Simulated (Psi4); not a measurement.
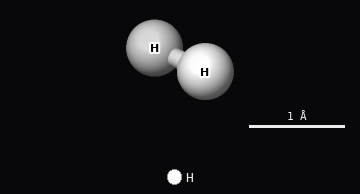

*The structure (ball-and-stick view, seen at an oblique angle).*

Bond lengths as drawn: H–H 0.73 Å.

Frequency calculation of H$_{2}$ (part 1 of 2)

System: H$_{2}$, SMILES [H][H].
Method: HF/6-31G*, RHF (Psi4 1.11).

The geometry was optimised with hf/6-31G*.

## Output
```
Psi4 1.11 release

gradient() will perform analytic gradient computation.

   => Loading Basis Set <=

    Name: 6-31G*
    Role: ORBITAL
    Keyword: BASIS

         ---------------------------------------------------------
                                   SCF
                              RHF Reference
                        1 Threads,   1525 MiB Core
         ---------------------------------------------------------

  ==> Geometry <==

    Molecular point group: c1
    Full point group: D_inf_h

    Geometry (in Angstrom), charge = 0, multiplicity = 1:

       Center              X                  Y                   Z               Mass
    ------------   -----------------  -----------------  -----------------  -----------------
         H            0.365035761651    -0.000000000000     0.000000000000     1.007825032230
         H           -0.365035761651     0.000000000000    -0.000000000000     1.007825032230

  Running in c1 symmetry.

  Rotational constants: A = ************  B =     62.76399  C =     62.76399 [cm^-1]
  Rotational constants: A = ************  B = 1881617.03380  C = 1881617.03380 [MHz]
  Nuclear repulsion =    0.724829271899782

  Charge       = 0
  Multiplicity = 1
  Electrons    = 2
  Nalpha       = 1
  Nbeta        = 1

  ==> Algorithm <==

  SCF Algorithm Type is DF.
  DIIS enabled.
  MOM disabled.
  Fractional occupation disabled.
  Guess Type is SAD.
  Energy threshold   = 1.00e-08
  Density threshold  = 1.00e-08
  Integral threshold = 1.00e-12

  ==> Primary Basis <==

  Basis Set: 6-31G*
    Blend: 6-31G*
    Number of shells: 4
    Number of basis functions: 4
    Number of Cartesian functions: 4
    Spherical Harmonics?: false
    Max angular momentum: 0

   => Loading Basis Set <=

    Name: (6-31G* AUX)
    Role: JKFIT
    Keyword: DF_BASIS_SCF

  ==> Integral Setup <==

  DFHelper Memory: AOs need 0.000 GiB; user supplied 1.118 GiB.
  SCF_SUBTYPE=INCORE selected. In-core MEM_DF algorithm will be used.
  Using in-core AOs.

  ==> MemDFJK: Density-Fitted J/K Matrices <==

    J tasked:                   Yes
    K tasked:                   Yes
    wK tasked:                   No
    Memory [MiB]:              1144
    Algorithm:                 Core
    Schwarz Cutoff:           1E-12
    Mask sparsity (%):       0.0000
    Fitting Condition:        1E-10

   => Auxiliary Basis Set <=

  Basis Set: (6-31G* AUX)
    Blend: CC-PVDZ-JKFIT
    Number of shells: 18
    Number of basis functions: 50
    Number of Cartesian functions: 50
    Spherical Harmonics?: false
    Max angular momentum: 2

  Minimum eigenvalue in the overlap matrix is 9.4192096587E-02.
  Reciprocal condition number of the overlap matrix is 3.3070253192E-02.
    Using symmetric orthogonalization.

  ==> Pre-Iterations <==

  SCF Guess: Superposition of Atomic Densities via on-the-fly atomic UHF (no occupation information).

   -------------------------
    Irrep   Nso     Nmo
   -------------------------
     A          4       4
   -------------------------
    Total       4       4
   -------------------------

  ==> Iterations <==

                           Total Energy        Delta E     RMS |[F,P]|

   @DF-RHF iter SAD:    -0.85131354695936   -8.51314e-01   0.00000e+00
   @DF-RHF iter   1:    -1.12498542969508   -2.73672e-01   1.16081e-02 DIIS/ADIIS
   @DF-RHF iter   2:    -1.12678901792782   -1.80359e-03   1.70600e-03 DIIS/ADIIS
   @DF-RHF iter   3:    -1.12682894501153   -3.99271e-05   1.82163e-05 DIIS
   @DF-RHF iter   4:    -1.12682894956734   -4.55581e-09   1.57343e-08 DIIS
   @DF-RHF iter   5:    -1.12682894956734   -2.88658e-15   8.96546e-12 DIIS
  Energy and wave function converged.

  ==> Post-Iterations <==

    Orbital Energies [Eh]
    ---------------------

    Doubly Occupied:

       1A     -0.598851

    Virtual:

       2A      0.241140     3A      0.769942     4A      1.417726

    Final Occupation by Irrep:
              A
    DOCC [     1 ]
    NA   [     1 ]
    NB   [     1 ]

  @DF-RHF Final Energy:    -1.12682894956734

   => Energetics <=

    Nuclear Repulsion Energy =              0.7248292718997819
    One-Electron Energy =                  -2.5056149643878065
    Two-Electron Energy =                   0.6539567429206796
    Total Energy =                         -1.1268289495673449

Computation Completed

Properties will be evaluated at   0.000000,   0.000000,   0.000000 [a0]

Properties computed using the SCF density matrix

 Multipole Moments:

 ------------------------------------------------------------------------------------
     Multipole            Electronic (a.u.)      Nuclear  (a.u.)        Total (a.u.)
 ------------------------------------------------------------------------------------

 L = 1.  Multiply by 2.5417464519 to convert [e a0] to [Debye]
 Dipole X            :         -0.0000000           -0.0000000           -0.0000000
 Dipole Y            :          0.0000000            0.0000000            0.0000000
 Dipole Z            :         -0.0000000            0.0000000           -0.0000000
 Magnitude           :                                                    0.0000000

 ------------------------------------------------------------------------------------

	total time  =          1 seconds =       0.02 minutes

         ------------------------------------------------------------
                                   SCF GRAD
         ------------------------------------------------------------

  ==> Geometry <==

    Molecular point group: c1
    Full point group: D_inf_h

    Geometry (in Angstrom), charge = 0, multiplicity = 1:

       Center              X                  Y                   Z               Mass
    ------------   -----------------  -----------------  -----------------  -----------------
         H            0.365035761651    -0.000000000000     0.000000000000     1.007825032230
         H           -0.365035761651     0.000000000000    -0.000000000000     1.007825032230

  Nuclear repulsion =    0.724829271899782

  ==> Basis Set <==

  Basis Set: 6-31G*
    Blend: 6-31G*
    Number of shells: 4
    Number of basis functions: 4
    Number of Cartesian functions: 4
    Spherical Harmonics?: false
    Max angular momentum: 0

  ==> DFJKGrad: Density-Fitted SCF Gradients <==

    Gradient:                    1
    J tasked:                  Yes
    K tasked:                  Yes
    wK tasked:                  No
    Integrals threads:           1
    Memory [MiB]:             1144
    Schwarz Cutoff:          1E-12
    Fitting Condition:       1E-10

   => Auxiliary Basis Set <=

  Basis Set: (6-31G* AUX)
    Blend: CC-PVDZ-JKFIT
    Number of shells: 18
    Number of basis functions: 50
    Number of Cartesian functions: 50
    Spherical Harmonics?: false
    Max angular momentum: 2

  -Total Gradient:
     Atom            X                  Y                   Z
    ------   -----------------  -----------------  -----------------
       1        0.000087145588     0.000000000000    -0.000000000000
       2       -0.000087145588    -0.000000000000     0.000000000000

	total time  =          0 seconds =       0.00 minutes

  Based on options and gradient (rms=5.03E-05), recommend projecting translations and projecting rotations.
hessian() will perform analytic frequency computation.

   => Loading Basis Set <=

    Name: 6-31G*
    Role: ORBITAL
    Keyword: BASIS

         ---------------------------------------------------------
                                   SCF
                              RHF Reference
                        1 Threads,   1525 MiB Core
         ---------------------------------------------------------

  ==> Geometry <==

    Molecular point group: c1
    Full point group: D_inf_h

    Geometry (in Angstrom), charge = 0, multiplicity = 1:

       Center              X                  Y                   Z               Mass
    ------------   -----------------  -----------------  -----------------  -----------------
         H            0.365035761651    -0.000000000000     0.000000000000     1.007825032230
         H           -0.365035761651     0.000000000000    -0.000000000000     1.007825032230

  Running in c1 symmetry.

  Rotational constants: A = ************  B =     62.76399  C =     62.76399 [cm^-1]
  Rotational constants: A = ************  B = 1881617.03380  C = 1881617.03380 [MHz]
  Nuclear repulsion =    0.724829271899782

  Charge       = 0
  Multiplicity = 1
  Electrons    = 2
  Nalpha       = 1
  Nbeta        = 1

  ==> Algorithm <==

  SCF Algorithm Type is DF.
  DIIS enabled.
  MOM disabled.
  Fractional occupation disabled.
  Guess Type is SAD.
  Energy threshold   = 1.00e-08
  Density threshold  = 1.00e-08
  Integral threshold = 1.00e-12

  ==> Primary Basis <==

  Basis Set: 6-31G*
    Blend: 6-31G*
    Number of shells: 4
    Number of basis functions: 4
    Number of Cartesian functions: 4
    Spherical Harmonics?: false
    Max angular momentum: 0

   => Loading Basis Set <=

    Name: (6-31G* AUX)
    Role: JKFIT
    Keyword: DF_BASIS_SCF

  ==> Integral Setup <==

  DFHelper Memory: AOs need 0.000 GiB; user supplied 1.118 GiB.
  SCF_SUBTYPE=INCORE selected. In-core MEM_DF algorithm will be used.
  Using in-core AOs.

  ==> MemDFJK: Density-Fitted J/K Matrices <==

    J tasked:                   Yes
    K tasked:                   Yes
    wK tasked:                   No
    Memory [MiB]:              1144
    Algorithm:                 Core
    Schwarz Cutoff:           1E-12
    Mask sparsity (%):       0.0000
    Fitting Condition:        1E-10

   => Auxiliary Basis Set <=

  Basis Set: (6-31G* AUX)
    Blend: CC-PVDZ-JKFIT
    Number of shells: 18
    Number of basis functions: 50
    Number of Cartesian functions: 50
    Spherical Harmonics?: false
    Max angular momentum: 2

  Minimum eigenvalue in the overlap matrix is 9.4192096587E-02.
  Reciprocal condition number of the overlap matrix is 3.3070253192E-02.
    Using symmetric orthogonalization.

  ==> Pre-Iterations <==

  SCF Guess: Superposition of Atomic Densities via on-the-fly atomic UHF (no occupation information).

   -------------------------
    Irrep   Nso     Nmo
   -------------------------
     A          4       4
   -------------------------
    Total       4       4
   -------------------------

  ==> Iterations <==

                           Total Energy        Delta E     RMS |[F,P]|

   @DF-RHF iter SAD:    -0.85131354695936   -8.51314e-01   0.00000e+00
   @DF-RHF iter   1:    -1.12498542969508   -2.73672e-01   1.16081e-02 DIIS/ADIIS
   @DF-RHF iter   2:    -1.12678901792782   -1.80359e-03   1.70600e-03 DIIS/ADIIS
   @DF-RHF iter   3:    -1.12682894501153   -3.99271e-05   1.82163e-05 DIIS
   @DF-RHF iter   4:    -1.12682894956734   -4.55581e-09   1.57343e-08 DIIS
   @DF-RHF iter   5:    -1.12682894956734   -2.88658e-15   8.96546e-12 DIIS
  Energy and wave function converged.

  ==> Post-Iterations <==

    Orbital Energies [Eh]
    ---------------------

    Doubly Occupied:

       1A     -0.598851

    Virtual:

       2A      0.241140     3A      0.769942     4A      1.417726

    Final Occupation by Irrep:
              A
    DOCC [     1 ]
    NA   [     1 ]
    NB   [     1 ]

  @DF-RHF Final Energy:    -1.12682894956734

   => Energetics <=

    Nuclear Repulsion Energy =              0.7248292718997819
    One-Electron Energy =                  -2.5056149643878065
    Two-Electron Energy =                   0.6539567429206796
    Total Energy =                         -1.1268289495673449

Computation Completed

Properties will be evaluated at   0.000000,   0.000000,   0.000000 [a0]

Properties computed using the SCF density matrix

 Multipole Moments:

 ------------------------------------------------------------------------------------
     Multipole            Electronic (a.u.)      Nuclear  (a.u.)        Total (a.u.)
 ------------------------------------------------------------------------------------

 L = 1.  Multiply by 2.5417464519 to convert [e a0] to [Debye]
 Dipole X            :         -0.0000000           -0.0000000           -0.0000000
 Dipole Y            :          0.0000000            0.0000000            0.0000000
 Dipole Z            :         -0.0000000            0.0000000           -0.0000000
 Magnitude           :                                                    0.0000000

 ------------------------------------------------------------------------------------

	total time  =          0 seconds =       0.00 minutes
```

The Psi4 run behind this (2 atoms in its input) took 3.9 s (wall time) on one thread of Intel Xeon at 2.5 GHz (Skylake/Cascade Lake). Launch command: `psi4 -i input.in -o input.out -n 1`. The host was shared, so the time is rough.
